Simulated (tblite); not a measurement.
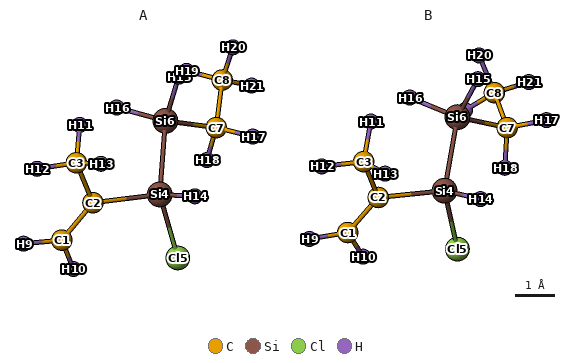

Two geometries of C₅H₁₃ClSi₂, drawn at one scale. One is the start of a relaxation, the other its converged end. Style: ball-and-stick. Shown from a free direction.

The calculation used tblite, GFN2-xTB geometry optimisation, gas phase. 

Question: Which geometry has the lower energy?

Answer: Structure A is the relaxed one. The largest moves after the best rigid fit, 1.07 Å, are those of H19 and H20. By element the largest moves are H 1.07 Å, C 0.47 Å, Cl 0.45 Å, Si 0.29 Å. Some distances before and after: Si4–Si6 2.213 → 2.322 Å, Si4–Cl5 2.092 → 2.039 Å, C3–H13 1.129 → 1.089 Å, Si6–C7 1.868 → 1.905 Å. Among the angles between lasting bonds that change: Si6–C7–C8 107.0° → 113.4°, C7–Si6–H16 113.0° → 108.3°, C2–C1–H10 117.3° → 121.8°. Among other motions, groups turn about Si6–C7 by about 35°, C7–C8 by about 25°. Over 158 geometry steps the energy falls by 11.7 kcal/mol. The run took 6.4 s on 1 thread of Intel(R) Xeon(R) Processor @ 2.50GHz, with other jobs on the host.
